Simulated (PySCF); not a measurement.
**Run report: Cu²⁺, atomic calculation**

Cu²⁺, configuration 1s2 2s2 2p6 3s2 3p6 3d8 4p1, multiplicity 4. Computed at this level: unrestricted PW91, aug-cc-pwCVTZ-DK plus 1 even-tempered diffuse shell per l, spin-free X2C-1e, Gaussian nucleus (PySCF).

Input file:
```python
from pyscf import gto, scf, dft, mp, cc
import basis_set_exchange as bse
mol = gto.M(atom="Cu 0 0 0", charge=2, spin=3, symmetry="D2h",
            basis=gto.basis.parse(bse.get_basis("aug-cc-pwCVTZ-DK", elements=["Cu"], fmt="nwchem", augment_diffuse=1)),
            nucmod="G")
mf = dft.UKS(mol, xc="PW91,PW91").sfx2c1e()
mf.irrep_nelec = {'Ag': (5, 3), 'B1g': (1, 1), 'B2g': (1, 1), 'B3g': (1, 1), 'B1u': (2, 2), 'B2u': (3, 2), 'B3u': (2, 2)}
mf.kernel()
```

The script is an equivalent of what the driver set up; the driver started from orbitals of its own, so the log can be shorter than this script's would be, and it computed the properties (radii, ⟨L²⟩, response) afterwards. It held the occupations shell by shell, which the script's counts by irreducible representation don't always enforce.

The program's output (extracts):
```
damping factor = 0
level_shift factor = 0
DIIS = <class 'pyscf.scf.diis.CDIIS'>
diis_start_cycle = 1
diis_space = 10
diis_damp = 0
SCF conv_tol = 1e-09
SCF conv_tol_grad = None
number electrons alpha = 15  beta = 12
XC functionals = PW91,PW91
    J. P. Perdew. In P. Ziesche and H. Eschrig, editors, Proceedings of the 75. WE-Heraeus-Seminar and 21st Annual International Symposium on Electronic Structure of Solids, 11. Berlin, 1991. Akademie Verlag.
    J. P. Perdew, J. A. Chevary, S. H. Vosko, K. A. Jackson, M. R. Pederson, D. J. Singh, and C. Fiolhais.,  Phys. Rev. B 46, 6671 (1992)
    J. P. Perdew, J. A. Chevary, S. H. Vosko, K. A. Jackson, M. R. Pederson, D. J. Singh, and C. Fiolhais.,  Phys. Rev. B 48, 4978 (1993)
    J. P. Perdew. In P. Ziesche and H. Eschrig, editors, Proceedings of the 75. WE-Heraeus-Seminar and 21st Annual International Symposium on Electronic Structure of Solids, 11. Berlin, 1991. Akademie Verlag.
    J. P. Perdew, J. A. Chevary, S. H. Vosko, K. A. Jackson, M. R. Pederson, D. J. Singh, and C. Fiolhais.,  Phys. Rev. B 46, 6671 (1992)
    J. P. Perdew, J. A. Chevary, S. H. Vosko, K. A. Jackson, M. R. Pederson, D. J. Singh, and C. Fiolhais.,  Phys. Rev. B 48, 4978 (1993)
cycle= 1 E= -1653.33933858417  delta_E= -0.024  |g|= 0.0917  |ddm|= 0.589
cycle= 2 E= -1653.33806177159  delta_E= 0.00128  |g|= 0.155  |ddm|= 0.255
cycle= 3 E= -1653.3407536577  delta_E= -0.00269  |g|= 0.013  |ddm|= 0.0626
cycle= 4 E= -1653.34077999429  delta_E= -2.63e-05  |g|= 0.000288  |ddm|= 0.00647
cycle= 5 E= -1653.34078000987  delta_E= -1.56e-08  |g|= 7.96e-05  |ddm|= 0.00208
cycle= 6 E= -1653.3407800109  delta_E= -1.03e-09  |g|= 3.64e-06  |ddm|= 0.000326
cycle= 7 E= -1653.3407800109  delta_E= -2.27e-12  |g|= 2.08e-07  |ddm|= 4.82e-06
converged SCF energy = -1653.3407800109  <S^2> = 3.750329  2S+1 = 4.0001645
```

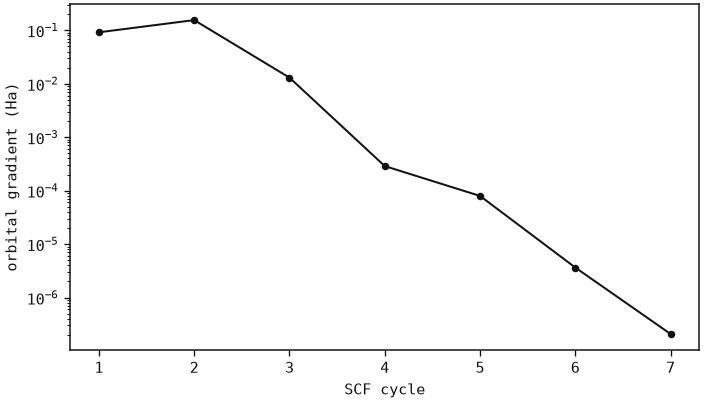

Fig. 1: Convergence: orbital gradient against the SCF cycle. The residual falls almost steadily, with no more than small rises or pauses. It goes from 0.092 to 2.1×10⁻⁷ in 7 steps.

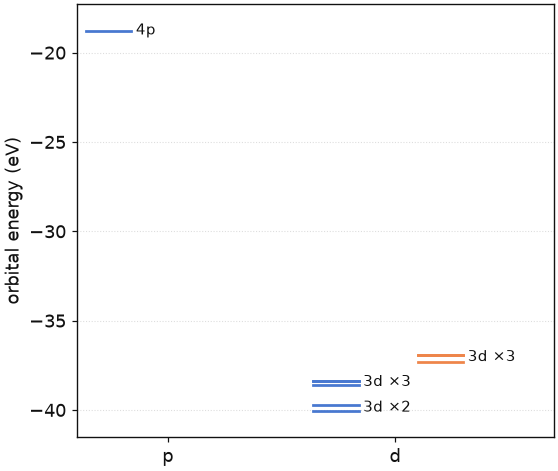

Fig. 2: Orbital energies of the mean field, from the top down to −40.0 eV, by angular momentum, α spin at the left of each column and β at the right; ×n counts the orbitals under one label. Empty levels that the record names by l alone aren't drawn. The highest filled orbital is 4p α at −18.8 eV, the lowest empty one d β at −35.8 eV.

Key numbers:

```
      quantity                      value
       outcome                  converged
  total energy         −1653.3408 hartree
          ⟨S²⟩                      3.750
          ⟨L²⟩                      14.01
SCF iterations                          7
      hardware  1 CPU thread, shared host
      CPU time    4.8 s (integrals apart)
```

Remarks:

The driver held the occupations shell by shell, and empty s levels lie below the filled 4p. This is not the ground configuration of the species. ⟨L²⟩ departs from that of the intended term, so the determinant mixes terms.
